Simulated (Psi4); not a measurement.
HSO3 (charge −1): field calculation

System: HSO3, charge −1, SMILES O=[SH](=O)[O-].
Method: OMP3/def2-SVP, RHF, in an applied electric field (Psi4 1.11).

The run did not end well. The geometry comes from this level: GFN2-xTB.

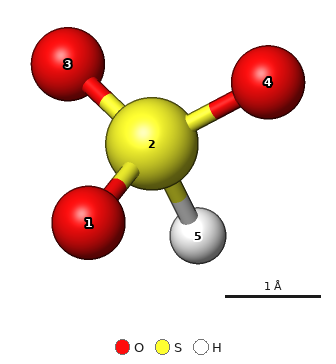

**Figure 1.** The input geometry (ball-and-stick view, seen at a tilt; atoms are numbered from 1 in the order of the input).

### The input (input.dat)
```
memory 1600 MB

molecule geom {
  -1 1
  O
  S 1 1.45669
  O 2 1.456796 1 115.08939
  O 2 1.456163 1 115.18274 3 137.68063
  H 2 1.446821 4 102.89976 1 -111.17962
  symmetry c1
  no_reorient
  no_com
}

set globals {
  basis def2-SVP
  reference rhf
  scf_type df
  freeze_core true
  mp_type df
  perturb_h true
  perturb_with dipole
  perturb_dipole [0.0, 0.01, 0.0]
}

E, wfn = energy("omp3", return_wfn=True)
```

Launched with:
```bash
psi4 -i input.dat -o output.dat -n 1
```

### What the program printed
```
Psi4 1.11 release

    For method 'OMP3', SCF Algorithm Type (re)set to DISK_DF.

   => Loading Basis Set <=

    Name: DEF2-SVP
    Role: ORBITAL
    Keyword: BASIS

         ---------------------------------------------------------
                                   SCF
                              RHF Reference
                        1 Threads,   1525 MiB Core
         ---------------------------------------------------------

  ==> Geometry <==

    Molecular point group: c1
    Full point group: C1

    Geometry (in Angstrom), charge = -1, multiplicity = 1:

       Center              X                  Y                   Z               Mass
    ------------   -----------------  -----------------  -----------------  -----------------
         O           -0.158900068983     0.061818270647    -1.417384363192    15.994914619570
         S           -0.158900068983     0.061818270647     0.039305636808    31.972071174400
         O           -0.158900068983    -1.257525146567     0.657033354391    15.994914619570
         O            0.728299960069     1.036176428190     0.658912747684    15.994914619570
         H           -1.474011106294     0.570751592048     0.362973429385     1.007825032230

  Running in c1 symmetry.

  Rotational constants: A =      0.31774  B =      0.31749  C =      0.17430 [cm^-1]
  Rotational constants: A =   9525.74361  B =   9518.05271  C =   5225.51749 [MHz]
  Nuclear repulsion =  192.279478905187716

  Charge       = -1
  Multiplicity = 1
  Electrons    = 42
  Nalpha       = 21
  Nbeta        = 21

  ==> Algorithm <==

  SCF Algorithm Type is DISK_DF.
  DIIS enabled.
  MOM disabled.
  Fractional occupation disabled.
  Guess Type is SAD.
  Energy threshold   = 1.00e-08
  Density threshold  = 1.00e-08
  Integral threshold = 1.00e-12

  ==> Primary Basis <==

  Basis Set: DEF2-SVP
    Blend: DEF2-SVP
    Number of shells: 29
    Number of basis functions: 65
    Number of Cartesian functions: 69
    Spherical Harmonics?: true
    Max angular momentum: 2

   => Loading Basis Set <=

    Name: (DEF2-SVP AUX)
    Role: JKFIT
    Keyword: DF_BASIS_SCF

  ==> Integral Setup <==

  ==> DiskDFJK: Density-Fitted J/K Matrices <==

    J tasked:                  Yes
    K tasked:                  Yes
    wK tasked:                  No
    Integrals threads:           1
    Memory [MiB]:             1144
    Algorithm:                Core
    Integral Cache:           SAVE
    Schwarz Cutoff:          1E-12
    Fitting Condition:       1E-10

   => Auxiliary Basis Set <=

  Basis Set: (DEF2-SVP AUX)
    Blend: DEF2-UNIVERSAL-JKFIT
    Number of shells: 119
    Number of basis functions: 377
    Number of Cartesian functions: 454
    Spherical Harmonics?: true
    Max angular momentum: 4

  Perturbing V by 0.010000 mu(y).
  Minimum eigenvalue in the overlap matrix is 1.0512590351E-02.
  Reciprocal condition number of the overlap matrix is 2.5977814658E-03.
    Using symmetric orthogonalization.

  ==> Pre-Iterations <==

  SCF Guess: Superposition of Atomic Densities via on-the-fly atomic UHF (no occupation information).

   -------------------------
    Irrep   Nso     Nmo
   -------------------------
     A         65      65
   -------------------------
    Total      65      65
   -------------------------

  ==> Iterations <==

                           Total Energy        Delta E     RMS |[F,P]|

   @DF-RHF iter SAD:  -622.25580730130582   -6.22256e+02   0.00000e+00
   @DF-RHF iter   1:  -622.09824363712971    1.57564e-01   1.18488e-02 DIIS/ADIIS
   @DF-RHF iter   2:  -622.23273252090587   -1.34489e-01   8.06443e-03 DIIS/ADIIS
   @DF-RHF iter   3:  -622.33161561178338   -9.88831e-02   5.89880e-04 DIIS/ADIIS
   @DF-RHF iter   4:  -622.33251665797593   -9.01046e-04   1.09784e-04 DIIS/ADIIS
   @DF-RHF iter   5:  -622.33255923090621   -4.25729e-05   4.70365e-05 DIIS
   @DF-RHF iter   6:  -622.33256649768396   -7.26678e-06   1.82468e-05 DIIS
   @DF-RHF iter   7:  -622.33256783436138   -1.33668e-06   6.23836e-06 DIIS
   @DF-RHF iter   8:  -622.33256800256549   -1.68204e-07   9.49756e-07 DIIS
   @DF-RHF iter   9:  -622.33256800743789   -4.87239e-09   1.71211e-07 DIIS
   @DF-RHF iter  10:  -622.33256800753884   -1.00954e-10   8.54049e-08 DIIS
   @DF-RHF iter  11:  -622.33256800755737   -1.85310e-11   2.14685e-08 DIIS
   @DF-RHF iter  12:  -622.33256800755885   -1.47793e-12   4.67461e-09 DIIS
  Energy and wave function converged.

  ==> Post-Iterations <==

    Orbital Energies [Eh]
    ---------------------

    Doubly Occupied:

       1A    -91.966533     2A    -20.319596     3A    -20.312534
       4A    -20.303585     5A     -8.963162     6A     -6.654676
       7A     -6.654519     8A     -6.653708     9A     -1.255311
      10A     -1.102468    11A     -1.092378    12A     -0.624236
      13A     -0.500757    14A     -0.445519    15A     -0.438184
      16A     -0.313553    17A     -0.310895    18A     -0.277237
      19A     -0.266998    20A     -0.238384    21A     -0.220353

    Virtual:

      22A      0.350410    23A      0.527855    24A      0.563945
      25A      0.568754    26A      0.787784    27A      0.816358
      28A      1.048776    29A      1.052707    30A      1.134670
      31A      1.137221    32A      1.186498    33A      1.290821
      34A      1.302413    35A      1.317985    36A      1.433966
      37A      1.435509    38A      1.501128    39A      1.532351
      40A      1.540318    41A      1.602480    42A      1.686505
      43A      1.687979    44A      1.721340    45A      1.849977
      46A      1.859691    47A      1.965642    48A      2.132990
      49A      2.136196    50A      2.561593    51A      3.145579
      52A      3.194660    53A      3.199240    54A      3.206242
      55A      3.214832    56A      3.217275    57A      3.252199
      58A      3.383691    59A      3.387368    60A      3.437154
      61A      3.614374    62A      3.621866    63A      3.844898
      64A      4.031531    65A      4.042899

    Final Occupation by Irrep:
              A
    DOCC [    21 ]
    NA   [    21 ]
    NB   [    21 ]

  @DF-RHF Final Energy:  -622.33256800755885

   => Energetics <=

    Nuclear Repulsion Energy =            192.2794789051877160
    One-Electron Energy =               -1251.3949219135697604
    Two-Electron Energy =                 436.7828750008231964
    Total Energy =                       -622.3325680075588480

Computation Completed

Properties will be evaluated at   0.000000,   0.000000,   0.000000 [a0]

Properties computed using the SCF density matrix

 Multipole Moments:

 ------------------------------------------------------------------------------------
     Multipole            Electronic (a.u.)      Nuclear  (a.u.)        Total (a.u.)
 ------------------------------------------------------------------------------------

 L = 1.  Multiply by 2.5417464519 to convert [e a0] to [Debye]
 Dipole X            :          0.7600251           -1.3840612           -0.6240360
 Dipole Y            :         -0.5120201            0.5359270            0.0239068
 Dipole Z            :         -0.1852881            0.3408263            0.1555383
 Magnitude           :                                                    0.6435718

 ------------------------------------------------------------------------------------

	total time  =          1 seconds =       0.02 minutes
  Constructing Basis Sets for DFOCC...

   => Loading Basis Set <=

    Name: (DEF2-SVP AUX)
    Role: JKFIT
    Keyword: DF_BASIS_SCF

   => Loading Basis Set <=

    Name: (DEF2-SVP AUX)
    Role: RIFIT
    Keyword: DF_BASIS_CC

  Module DFOCC Options:
  ----------------------------------------------------------------------------
  ACTIVE                        => (empty)
  BASIS_RELATIVISTIC            => (empty)
  BENCH                         => (empty)
  CC_DIIS_MAX_VECS              => (empty)
  CC_DIIS_MIN_VECS              => (empty)
  CC_LAMBDA                     => (empty)
  CC_MAXITER                    => (empty)
  CC_TYPE                       => (empty)
  CHOLESKY                      => FALSE           !
  CHOLESKY_TOLERANCE            => (empty)
  CI_TYPE                       => (empty)
  COMPUT_S2                     => (empty)
  CUBEPROP_BASIS_FUNCTIONS      => (empty)
  CUBEPROP_FILEPATH             => (empty)
  CUBEPROP_ISOCONTOUR_THRESHOLD => (empty)
  CUBEPROP_ORBITALS             => (empty)
  CUBEPROP_TASKS                => (empty)
  CUBIC_BASIS_TOLERANCE         => (empty)
  CUBIC_BLOCK_MAX_POINTS        => (empty)
  CUBIC_GRID_OVERAGE            => (empty)
  CUBIC_GRID_SPACING            => (empty)
  CUTOFF                        => (empty)
  DDX                           => (empty)
  DEBUG                         => (empty)
  DERTYPE                       => (empty)
  DF_BASIS_CC                   => (empty)
  DIE_IF_NOT_CONVERGED          => (empty)
  DKH_ORDER                     => (empty)
  DOCC                          => (empty)
  DO_DIIS                       => (empty)
  DO_LEVEL_SHIFT                => (empty)
  DO_SCS                        => FALSE           !
  DO_SOS                        => FALSE           !
  E3_SCALE                      => (empty)
  EKT_IP                        => (empty)
  EXTERNAL_POTENTIAL_SYMMETRY   => (empty)
  E_CONVERGENCE                 => 1e-06           !
  FREEZE_CORE                   => TRUE            !
  FREEZE_CORE_POLICY            => (empty)
  FROZEN_DOCC                   => (empty)
  FROZEN_UOCC                   => (empty)
  HESS_TYPE                     => (empty)
  INTEGRAL_CUTOFF               => (empty)
  INTEGRAL_PACKAGE              => (empty)
  LEVEL_SHIFT                   => (empty)
  LINEQ_SOLVER                  => (empty)
  LITERAL_CFOUR                 => (empty)
  LS_THC_BASIS_TOLERANCE        => (empty)
  LS_THC_DF                     => (empty)
  LS_THC_PRUNING_SCHEME         => (empty)
  LS_THC_RADIAL_POINTS          => (empty)
  LS_THC_SPHERICAL_POINTS       => (empty)
  LS_THC_S_EPSILON              => (empty)
  LS_THC_WEIGHTS_TOLERANCE      => (empty)
  MAT_NUM_COLUMN_PRINT          => (empty)
  MAX_MOGRAD_CONVERGENCE        => (empty)
  MAX_RADIAL_MOMENT             => (empty)
  MBIS_D_CONVERGENCE            => (empty)
  MBIS_MAXITER                  => (empty)
  MBIS_PRUNING_SCHEME           => (empty)
  MBIS_RADIAL_POINTS            => (empty)
  MBIS_SPHERICAL_POINTS         => (empty)
  MOLDEN_WITH_VIRTUAL           => (empty)
  MOLDEN_WRITE                  => (empty)
  MO_DIIS_NUM_VECS              => (empty)
  MO_MAXITER                    => (empty)
  MO_STEP_MAX                   => (empty)
  MP2_AMP_TYPE                  => (empty)
  MP2_OS_SCALE                  => (empty)
  MP2_SOS_SCALE                 => (empty)
  MP2_SOS_SCALE2                => (empty)
  MP2_SS_SCALE                  => (empty)
  MP2_TYPE                      => (empty)
  MP_TYPE                       => DF              !
  NAT_ORBS                      => FALSE           !
  NUM_FROZEN_DOCC               => (empty)
  NUM_FROZEN_UOCC               => (empty)
  NUM_GPUS                      => (empty)
  OCC_ORBS_PRINT                => (empty)
  OEPROP                        => (empty)
  OO_SCALE                      => (empty)
  OPT_METHOD                    => (empty)
  ORBITAL_OPTIMIZER_PACKAGE     => (empty)
  ORB_OPT                       => TRUE            !
  ORB_RESP_SOLVER               => (empty)
  ORTH_TYPE                     => (empty)
  PARENT_SYMMETRY               => (empty)
  PCG_BETA_TYPE                 => (empty)
  PCG_CONVERGENCE               => (empty)
  PCG_MAXITER                   => (empty)
  PCM                           => (empty)
  PE                            => (empty)
  PPL_TYPE                      => (empty)
  PRINT                         => (empty)
  PRINT_NOONS                   => (empty)
  PROPERTIES                    => (empty)
  PROPERTIES_ORIGIN             => (empty)
  PUREAM                        => (empty)
  QCHF                          => (empty)
  QC_MODULE                     => (empty)
  RAS1                          => (empty)
  RAS2                          => (empty)
  RAS3                          => (empty)
  RAS4                          => (empty)
  READ_SCF_3INDEX               => (empty)
  REGULARIZATION                => (empty)
  REG_PARAM                     => (empty)
  RELATIVISTIC                  => (empty)
  REMP_A                        => (empty)
  RESTRICTED_DOCC               => (empty)
  RESTRICTED_UOCC               => (empty)
  RMS_MOGRAD_CONVERGENCE        => (empty)
  R_CONVERGENCE                 => (empty)
  SCF_TYPE                      => DISK_DF         !
  SCREENING                     => (empty)
  SCS_TYPE                      => (empty)
  SOCC                          => (empty)
  SOS_TYPE                      => (empty)
  TRIPLES_IABC_TYPE             => (empty)
  WFN                           => (empty)
  WFN_TYPE                      => DF-OMP3         !
  WRITER_FILE_LABEL             => (empty)
  ZORA_BASIS_TOLERANCE          => (empty)
  ZORA_NR_DEBUG                 => (empty)
  ZORA_PRUNING_SCHEME           => (empty)
  ZORA_RADIAL_POINTS            => (empty)
  ZORA_SPHERICAL_POINTS         => (empty)

	Warning: cc_lambda option is changed to TRUE
	For this residual convergence, default PCG convergence is:     1.00e-07
	For this energy convergence, default RMS orbital gradient is:     3.16e-07
	For this energy convergence, default MAX orbital gradient is:     2.00e-06

 ==============================================================================
 ==============================================================================
 ==============================================================================

                     DF-OMP3 (DF-OO-MP3)

 ==============================================================================
 ==============================================================================
 ==============================================================================

	MO Hessian type is changed to 'APPROX_DIAG'
	MO spaces...

	 FC   OCC   VIR   FV
	----------------------
	  8   13    44    0
	Reading DF integrals from disk ...
	Number of basis functions in the DF-HF basis: 377
	Number of basis functions in the DF-CC basis: 220

	Total memory requirement for DF+CC int:     14.48 MB

	Computing DF-MP2 energy using SCF MOs (Canonical DF-MP2)...
	=======================================================================
	Nuclear Repulsion Energy (a.u.)    :   192.27947890518772
	DF-HF Energy (a.u.)                :  -622.33256800755885
	REF Energy (a.u.)                  :  -622.33256800755885
	DF-MP2 Correlation Energy (a.u.)   :    -0.69507348325363
	DF-MP2 Total Energy (a.u.)         :  -623.02764149081247
	=======================================================================

	Computing DF-MP3 energy using SCF MOs (Canonical DF-MP3)...
	=======================================================================
	Nuclear Repulsion Energy (a.u.)    :   192.27947890518772
	SCF Energy (a.u.)                  :  -622.33256800755885
	REF Energy (a.u.)                  :  -622.33256800755885
	3rd Order Energy (a.u.)            :     0.00562028981119
	DF-MP2.5 Correlation Energy (a.u.) :    -0.69226333834803
	DF-MP2.5 Total Energy (a.u.)       :  -623.02483134590693
	DF-MP3 Correlation Energy (a.u.)   :    -0.68945319344240
	DF-MP3 Total Energy (a.u.)         :  -623.02202120100128
	=======================================================================

	Number of independent-pairs: 1028

 ==============================================================================
 ================ Performing DF-OMP3 iterations... ============================
 ==============================================================================
	            Minimizing DF-MP3-L Functional
	            ------------------------------
 Iter       E_total           DE           RMS MO Grad      MAX MO Grad      RMS T2
 ----    ---------------    ----------     -----------      -----------     ----------
	trying to launch coupled DIIS for DF-OMP2.5/DF-OMP3...
	successfully set the error vectors...
	successfully set the guess vectors...
	successfully fired up coupled DIIS...
   1     -623.0262538790     -4.23e-03       1.33e-03         9.98e-03        5.44e-06
   2     -623.0270547810     -8.01e-04       6.40e-04         7.04e-03        2.26e-06
   3     -623.0273028079     -2.48e-04       4.12e-04         4.42e-03        1.13e-06
   4     -623.0274092016     -1.06e-04       2.92e-04         3.01e-03        5.69e-07
   5     -623.0274672051     -5.80e-05       2.34e-04         2.45e-03        3.07e-07
   6     -623.0275044290     -3.72e-05       1.96e-04         2.14e-03        1.69e-07
   7     -623.0275307883     -2.64e-05       1.70e-04         1.87e-03        9.74e-08
   8     -623.0275505106     -1.97e-05       1.49e-04         1.63e-03        5.85e-08
   9     -623.0275657212     -1.52e-05       1.33e-04         1.47e-03        3.77e-08
  10     -623.0275776560     -1.19e-05       1.18e-04         1.33e-03        2.69e-08
[... 80 lines of further cycles ...]
  91     -623.0276273457     -9.16e-11       3.55e-07         6.61e-06        2.51e-11
  92     -623.0276273458     -8.34e-11       3.39e-07         6.26e-06        2.38e-11
  93     -623.0276273459     -7.59e-11       3.23e-07         5.94e-06        2.26e-11
  94     -623.0276273459     -6.82e-11       3.08e-07         5.62e-06        2.15e-11
  95     -623.0276273460     -6.32e-11       2.94e-07         5.33e-06        2.04e-11
  96     -623.0276273461     -5.63e-11       2.80e-07         5.09e-06        1.94e-11
  97     -623.0276273461     -5.21e-11       2.67e-07         4.88e-06        1.85e-11
  98     -623.0276273462     -4.66e-11       2.55e-07         4.68e-06        1.76e-11
  99     -623.0276273462     -4.31e-11       2.43e-07         4.48e-06        1.67e-11
 100     -623.0276273462     -3.93e-11       2.32e-07         4.29e-06        1.59e-11

 ======================== DF-OMP3 IS NOT CONVERGED IN 100 ITERATIONS ==========

RuntimeError:
Fatal Error: DF-OCC iterations did not converge

Printing out the relevant lines from the Psithon --> Python processed input file:
    core.set_global_option("FREEZE_CORE", "true")
    core.set_global_option("MP_TYPE", "df")
    core.set_global_option("PERTURB_H", "true")
    core.set_global_option("PERTURB_WITH", "dipole")
    core.set_global_option("PERTURB_DIPOLE", [0.0, 0.01, 0.0])
--> E, wfn = energy("omp3", return_wfn=True)

!----------------------------------------------------------------------------------!
!                                                                                  !
! Fatal Error: DF-OCC iterations did not converge                                  !
!                                                                                  !
!----------------------------------------------------------------------------------!

    Psi4 run time: 0:01:05.50
```

### Outcome

| quantity | value |
| --- | --- |
| outcome | not converged |
| hardware | 1 thread of Intel Xeon (Granite Rapids), 12 GiB of memory available, shared host |
| wall time | 67 s |
| peak memory | 0.22 GiB |

The run did not converge: “Fatal Error: DF-OCC iterations did not converge” Its last values are not results.
